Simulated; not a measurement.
**Single-point calculation, with input and output: In$_{4}$SbAs$_{3}$ (part 1 of 2)**

- system: In$_{4}$SbAs$_{3}$ (Cm, 8 atoms in the cell)
- method: DFT, PBE with spin-orbit coupling, plane waves, PAW

The structure was built on a prototype by a generator; it need not be a known phase. The run did not end well. The geometry comes from this level: r2SCAN. Figures and captions count atoms from 1; the log counts them from 0 in places.

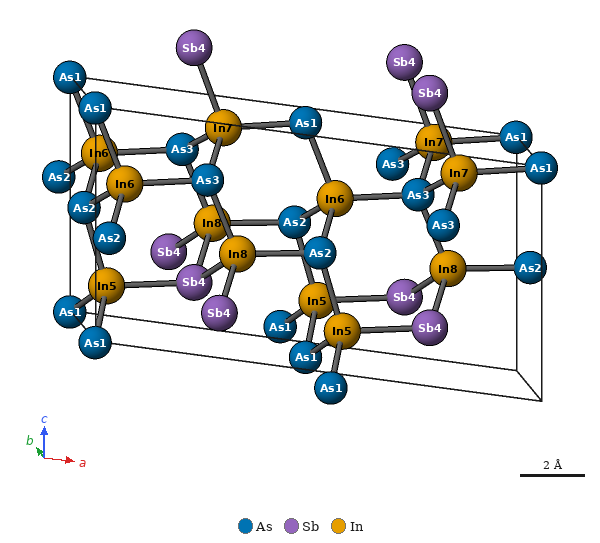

*The structure (ball-and-stick view of the cell 2 times as large as that of the calculation, set on its symmetry axes, seen slightly off an axis; bonded neighbours outside the cell are drawn too; atoms are numbered from 1 in the order of the input). An atom can appear more than once, as a periodic image.*

Near neighbours in the periodic cell (some may lie outside the picture): As has 4 In at 2.63 to 2.68 Å; Sb has 4 In at 2.78 to 2.82 Å; In has 3 As at 2.64 to 2.68 Å and 1 Sb at 2.80 to 2.82 Å; In has 4 As at 2.66 to 2.68 Å; In has 2 As at 2.63 to 2.65 Å and 2 Sb at 2.78 Å.

### The input
```yaml
crystal:
  lattice:
    - [7.2951869499, -2.2004910441, -0.0032641278]
    - [7.2951869499, 2.2004910441, -0.0032641278]
    - [-1.3297545873, 0.0, 7.5055740018]
  atoms:
    - { symbol: As, position: [0.0014477896, 0.0014477896, 0.0060679571] }
    - { symbol: As, position: [0.4978402532, 0.4978402532, 0.4948829239] }
    - { symbol: As, position: [0.7496422542, 0.7496422542, 0.248729544] }
    - { symbol: Sb, position: [0.2511780592, 0.2511780592, 0.7508536203] }
    - { symbol: In, position: [0.4473443653, 0.4473443653, 0.8155877081] }
    - { symbol: In, position: [0.9349462953, 0.9349462953, 0.312811364] }
    - { symbol: In, position: [0.1855070201, 0.1855070201, 0.0746131812] }
    - { symbol: In, position: [0.6820939631, 0.6820939631, 0.5464537012] }
kpoints:
  mp_grid: { grid: [6, 6, 4] }
  band_path:
    path:
      - [0.0, 0.0, 0.0]
      - [-0.2734637623, 0.2734637623, 0.0]
      - [0.2734637623, 0.7265362377, 0.0]
      - [0.5, 0.5, 0.0]
      - [0.5, 0.5, -0.5]
      - [0.2656088609, 0.7343911391, -0.5]
      - [-0.2656088609, 0.2656088609, -0.5]
      - [0.0, 0.0, -0.5]
      - [0.0, 0.5, -0.5]
      - [0.05, 0.05, -0.05]
      - [0.05, 0.05, 0.0]
      - [0.0, 0.0, -0.05]
    npoints: 1
hamiltonian:
  xc: pbe
scf:
  occupations: { method: fermi_dirac, width: 0.02 }
  n_extra_bands: 12
magnetization:
  noncollinear: true
  spin_orbit: true
output:
  forces: true
  stress: true
  eigenvalues: true
  write_density: true
  write_potential: true
  elf: true
  volumetric_format: npy
```

Run on 4 threads of Arm Neoverse V2, 24 GiB of memory available, shared host.

Launch command:
```bash
dft run input.yaml --threads 4 --pin off --max-ram 6451MiB --backend cpu --events-out ev --progress --plain --runs-dir out
```

### What the program printed
```
scf.n_extra_bands = 12 over 112 filled bands (N_el = 112.0): the run solves 124 bands
Engine: dft, aarch64-unknown-linux-gnu
Pseudopotentials: kind: paw_fr
Pseudopotential: As, paw_fr, valence charge 15, recommended cutoff 420 eV (normal), As.paw#standard-fr
Pseudopotential: Sb, paw_fr, valence charge 15, recommended cutoff 420 eV (normal), Sb.paw#standard-fr
Pseudopotential: In, paw_fr, valence charge 13, recommended cutoff 420 eV (normal), In.paw#standard-fr
Functional definition: PBE
  parameter kappa = 0.804
  parameter beta = 0.06672455060314922
  exchange = pbe_x(kappa = kappa, mu = beta*pi^2/3)
  correlation = pbe_c(beta = beta)
non-collinear run that drives no moment, with spin-orbit: no starting moment large enough to seed its density (crystal.atoms[].spin), no starting occupations that ask for one, no magnetisation constraint and no magnetic field, so the semilocal B_xc is pinned to zero
Crystal: 8 atoms, lattice volume = 240.955 Å³
Basis set: ecut = 420 eV, 4757 PW (Γ), exchange–correlation on 108×108×108 points (8 copies of the dense FFT grid, shifted against one another)
Bands: 124, of which v1, the nominal top of the filled ones, is band 112 counted from 1 (111 counted from 0)
Symmetry: 2 space group operations + 2 with time reversal
Magnetic group: BNS 8.33 (UNI 40), of the structure as read, at distance tolerance 6.2e-5 Å
k-points: 47 of 144 (time reversal used)
Projection manifold: j_resolved (fully-relativistic pseudo-atomic orbitals)
Non-local potential: As, projectors of the file, l = 0: 2, l = 1: 4, l = 2: 6, l = 3: 2
Non-local potential: Sb, projectors of the file, l = 0: 2, l = 1: 4, l = 2: 4, l = 3: 4
Non-local potential: In, projectors of the file, l = 0: 2, l = 1: 4, l = 2: 4, l = 3: 4
PAW form: soft (Blöchl's): semilocal exchange-correlation on the pseudo side does not see the compensation charge
PAW one-centre angular grid: As, 590 points (default); XC on 64 Gauss nodes
PAW one-centre angular grid: Sb, 590 points (default); XC on 96 Gauss nodes
PAW one-centre angular grid: In, 590 points (default); XC on 64 Gauss nodes
Initial density: superposition of atomic densities (chi_scale 0.1, normalization cell, long waves kept (reshape's long-wave potential 0.03 eV rms))
Initial wavefunctions: pseudopotential atomic-orbital guess
Functional: x = pbe(κ = 0.804, μ = 0.2195149727645171), c = pbe(β = 0.06672455060314922)
SCF iter   1: F=—  HF=-43456.541146 eV  |F-HF|=—  |Δ(HF+E_count)|=         —  Δρ=2.69e-2  dr2=1.53e0  dr2_m=0.00e0 (ungated)  ethr=3.10e-3  |M|=0.00e0 ∫|m|=0.00e0 μB  |m|>n=0.0e0 m-floor=0.0e0 τ_xc=0.0e0  β_m=0.30  ⟨swp⟩=6.6  Hψ=27315  notcnv=0  defer=3
preconditioner: auto → Resta (q_TF=auto, 2.401 Å⁻¹)  ε∞=3.6  [insulator: Δε(μ)=0.049 eV  Ē_g=12.597 eV  σ=0.020 eV  W_gap=0.54  n_scr=54 (ndim 8)  ℏωp=20.3 eV  f_vac=0.015  D(μ)=0.30/eV (n_scr^D=0)  ε∞_Penn≈3.6]
spin=Noncollinear: Resta preconditioning applied to the charge; magnetization (m_x, m_y, m_z) channels mix plain (no charge-response kernel on spin).
SCF iter   2: F=—  HF=-43456.428469 eV  |F-HF|=—  |Δ(HF+E_count)|=   1.13e-1  Δρ=2.00e-2  dr2=8.70e-1  dr2_m=0.00e0 (ungated)  ethr=1.37e-3  |M|=0.00e0 ∫|m|=0.00e0 μB  |m|>n=0.0e0 m-floor=0.0e0 τ_xc=0.0e0  β_m=0.65  ⟨swp⟩=1.0  Hψ=7050  notcnv=0  defer=53
SCF iter   3: F=—  HF=-43456.302202 eV  |F-HF|=—  |Δ(HF+E_count)|=   1.26e-1  Δρ=2.14e-3  dr2=1.68e-2  dr2_m=0.00e0 (ungated)  ethr=7.77e-4  |M|=0.00e0 ∫|m|=0.00e0 μB  |m|>n=0.0e0 m-floor=0.0e0 τ_xc=0.0e0  β_m=0.75  ⟨swp⟩=2.2  Hψ=6791  notcnv=0  defer=248
SCF iter   4: F=—  HF=-43456.309373 eV  |F-HF|=—  |Δ(HF+E_count)|=   7.17e-3  Δρ=1.04e-3  dr2=3.38e-3  dr2_m=0.00e0 (ungated)  ethr=1.50e-5  |M|=0.00e0 ∫|m|=0.00e0 μB  |m|>n=0.0e0 m-floor=0.0e0 τ_xc=0.0e0  β_m=0.77  ⟨swp⟩=2.1  Hψ=11220  notcnv=0  defer=262
SCF iter   5: F=—  HF=-43456.312100 eV  |F-HF|=—  |Δ(HF+E_count)|=   2.73e-3  Δρ=3.45e-4  dr2=3.91e-4  dr2_m=0.00e0 (ungated)  ethr=3.02e-6  |M|=0.00e0 ∫|m|=0.00e0 μB  |m|>n=0.0e0 m-floor=0.0e0 τ_xc=0.0e0  β_m=0.89  ⟨swp⟩=2.0  Hψ=11088  notcnv=0  defer=262
SCF iter   6: F=—  HF=-43456.312894 eV  |F-HF|=—  |Δ(HF+E_count)|=   7.94e-4  Δρ=1.25e-4  dr2=3.97e-5  dr2_m=0.00e0 (ungated)  ethr=3.49e-7  |M|=0.00e0 ∫|m|=0.00e0 μB  |m|>n=0.0e0 m-floor=0.0e0 τ_xc=0.0e0  β_m=0.77  ⟨swp⟩=2.0  Hψ=11070  notcnv=0  defer=262
SCF iter   7: F=—  HF=-43456.312865 eV  |F-HF|=—  |Δ(HF+E_count)|=   2.86e-5  Δρ=4.27e-5  dr2=3.44e-6  dr2_m=0.00e0 (ungated)  ethr=3.54e-8  |M|=0.00e0 ∫|m|=0.00e0 μB  |m|>n=0.0e0 m-floor=0.0e0 τ_xc=0.0e0  β_m=0.88  ⟨swp⟩=2.0  Hψ=11008  notcnv=0  defer=262
SCF iter   8: F=—  HF=-43456.312879 eV  |F-HF|=—  |Δ(HF+E_count)|=   1.38e-5  Δρ=7.79e-6  dr2=2.08e-7  dr2_m=0.00e0 (ungated)  ethr=3.07e-9  |M|=0.00e0 ∫|m|=0.00e0 μB  |m|>n=0.0e0 m-floor=0.0e0 τ_xc=0.0e0  β_m=0.87  ⟨swp⟩=2.0  Hψ=10644  notcnv=0  defer=262
SCF iter   9: F=-43456.312879 eV  HF=-43456.312879 eV  |F-HF|=2.36e-8  |Δ(HF+E_count)|=   5.29e-7  Δρ=3.26e-6  dr2=4.82e-8  dr2_m=0.00e0 (ungated)  ethr=8.93e-11  |M|=0.00e0 ∫|m|=0.00e0 μB  |m|>n=0.0e0 m-floor=0.0e0 τ_xc=0.0e0  ⟨swp⟩=15.2  Hψ=52087  notcnv=0
SCF 1 converged in 9 iterations: F = -43456.312879 eV  dr2 = 4.82e-8
  greatest PAW one-centre occupation: 0.999 electrons in one spin orbital (limit 2), on the As atom at site 2 (counted from 0), in its partial waves of l = 2
```

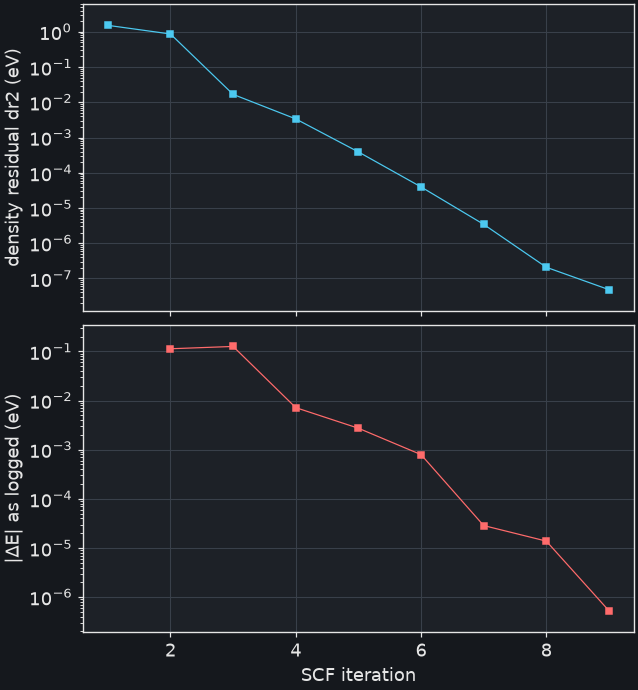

*Convergence of the self-consistent field: density residual dr2 and size of the energy change against the SCF iteration.*

The residual falls at every step. The field converged; the run failed or was cut off later.

```
NSCF: frozen V_eff on 12 k-points
WARN: the run was ended behind the SCF: a stop ahead of an NSCF pass. The result of record stands; what else was asked for is given out only as far as it was finished by then, or is formed of that. The run will not end as completed
SCF converged after 9 iterations
Magnetization: |M| = 0.0000 μB,  M = (+0.0000, +0.0000, +0.0000) μB
Absolute magnetization: 0.0000 μB (∫|m|)
  site 0: m = (+0.0000, +0.0000, +0.0000) μB, |m| = 0.0000 μB  (R = 1.09 Å)
  site 1: m = (+0.0000, +0.0000, +0.0000) μB, |m| = 0.0000 μB  (R = 1.09 Å)
  site 2: m = (+0.0000, +0.0000, +0.0000) μB, |m| = 0.0000 μB  (R = 1.08 Å)
  site 3: m = (+0.0000, +0.0000, +0.0000) μB, |m| = 0.0000 μB  (R = 1.15 Å)
  site 4: m = (+0.0000, +0.0000, +0.0000) μB, |m| = 0.0000 μB  (R = 1.10 Å)
  site 5: m = (+0.0000, +0.0000, +0.0000) μB, |m| = 0.0000 μB  (R = 1.10 Å)
  site 6: m = (+0.0000, +0.0000, +0.0000) μB, |m| = 0.0000 μB  (R = 1.09 Å)
  site 7: m = (+0.0000, +0.0000, +0.0000) μB, |m| = 0.0000 μB  (R = 1.08 Å)
Free energy (F): -43456.312879 eV
Harris-Foulkes:  -43456.312879 eV  (|F-HF|=2.36e-8)
Internal energy: -43456.312573 eV  (E = F + TS)
E sigma→0 (E₀):  -43456.312726 eV
Entropy (-TS):   -0.000307 eV (-0.038 meV/atom)
Fermi energy:    7.546890 eV
--- Per-component energies (eV) ---
  E_band       = -1235.443604
  E_kinetic    = 1489.252887
  E_local      = -13239.355257  (includes V_loc(G=0)·N_el)
  E_nonlocal   = -178.431366
  E_hartree    = 6220.756617
  E_xc         = -1236.793688
  E_vxc        = -730.262803  (∫ρ·V_xc dr)
  E_paw        = -26715.814883  (= ΣΔE_a)
  E_vpaw       = -1018.160613  (= ΣTr[D̂ρ^β])
  E_aug_tail   = 0.000128  (compensation charges beyond the density's cutoff)
  E_ewald      = -9795.927010
  E_smearing   = -0.000307  (= −TS)
  E_closure    = 0.000000  (closes the sum)
  Σ components = -43456.312879   (vs F -43456.312879, Δ=0.00e0)
--- Forces (eV/Å), atoms counted from 1 ---
  atom   1  As    -0.02224404    -0.00000000    -0.00690753
  atom   2  As    -0.01241999    -0.00000000    -0.00111183
  atom   3  As     0.01792446    -0.00000000    -0.01780876
  atom   4  Sb     0.01122955     0.00000000     0.00988946
  atom   5  In     0.00622011    -0.00000000     0.00148665
  atom   6  In     0.00390230     0.00000000     0.00398723
  atom   7  In     0.00359663    -0.00000000     0.00137034
  atom   8  In    -0.00820522     0.00000000     0.00908573
  max |Σ_I F_I| component: 8.71e-6 eV/Å
--- Stress (GPa, compression-positive) ---
        1.781435      -0.000000      -0.004219
       -0.000000       1.789157       0.000000
       -0.004219       0.000000       1.762121
  P = ⅓ Tr σ = 1.7776 GPa (17.776 kbar)
--- Band table (eV; the first three rows and the last of 47) ---
  k-point 0: bands = ["-28.1952", "-28.1952", "-28.1914", "-28.1914", "-28.1866", "-28.1866", "-28.1832", "-28.1832", "-28.1296", "-28.1296", "-28.1218", "-28.1218", "-27.4697", "-27.4697", "-27.4654", "-27.4654", "-27.4631", "-27.4631", "-27.4612", "-27.4612", "-27.4563", "-27.4563", "-27.4554", "-27.4554", "-27.4045", "-27.4045", "-27.3981", "-27.3981", "-27.3930", "-27.3930", "-21.5996", "-21.5996", "-21.5900", "-21.5900", "-20.3662", "-20.3662", "-20.3552", "-20.3552", "-20.3482", "-20.3482", "-7.6179", "-7.6179", "-7.5955", "-7.5955", "-7.5794", "-7.5794", "-7.5655", "-7.5655", "-7.5213", "-7.5213", "-7.5107", "-7.5107", "-7.4553", "-7.4553", "-7.4404", "-7.4404", "-6.8221", "-6.8221", "-6.7788", "-6.7788", "-6.7418", "-6.7418", "-6.7232", "-6.7232", "-6.7054", "-6.7054", "-6.6989", "-6.6989", "-6.6890", "-6.6890", "-6.6594", "-6.6594", "-6.6400", "-6.6400", "-6.6245", "-6.6245", "-6.5794", "-6.5794", "-6.5642", "-6.5642", "-4.1581", "-4.1581", "-2.9701", "-2.9701", "-2.8484", "-2.8484", "-1.7717", "-1.7717", "1.7400", "1.7400", "1.9378", "1.9378", "2.0607", "2.0607", "4.6670", "4.6670", "4.7297", "4.7297", "5.4943", "5.4943", "5.6721", "5.6721", "6.2123", "6.2123", "6.4946", "6.4946", "6.8278", "6.8278", "7.0385", "7.0385", "7.4630", "7.4630", "7.5777", "7.5777", "8.1362", "8.1362", "9.2984", "9.2984", "9.6496", "9.6496", "10.6631", "10.6631", "11.0823", "11.0823"]
```

The run behind this (8 atoms in its input) was stopped at its time limit after 3.9 min of wall time on 4 threads of Arm Neoverse V2. The machine was shared, so the time is rough. The program was a development build.
